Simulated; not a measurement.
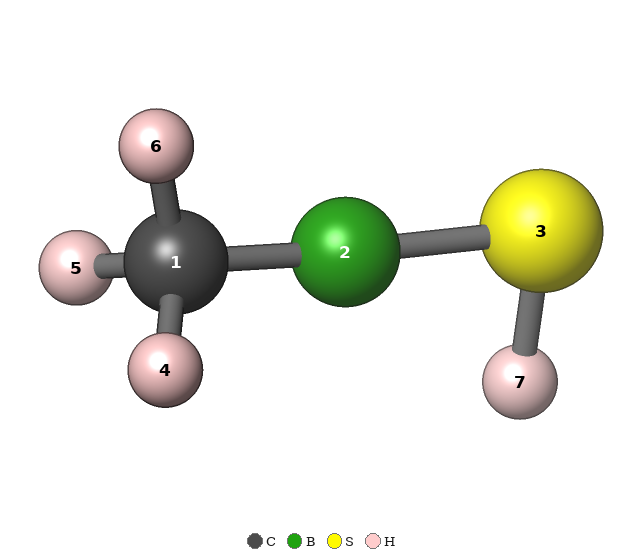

Numbered structure. Charge +1, singlet. The computed structure is the end point of a PBE0-D4/def2-TZVP optimisation. No frequency run is at hand to confirm it as a minimum.

What are the angles B2–C1–H4, B2–C1–H6, H4–C1–H5, H4–C1–H6, C1–B2–S3, B2–S3–H7?

```
   angle  degrees
B2–C1–H4    111.7
B2–C1–H6    107.9
H4–C1–H5    110.0
H4–C1–H6    107.9
C1–B2–S3    177.1
B2–S3–H7     88.9
```

The PBE0-D4/def2-TZVP run behind this (7 atoms in its input) needed 13 s (wall time) on 2 threads of Arm Neoverse V1. The host was shared with other jobs. The program was a development build.
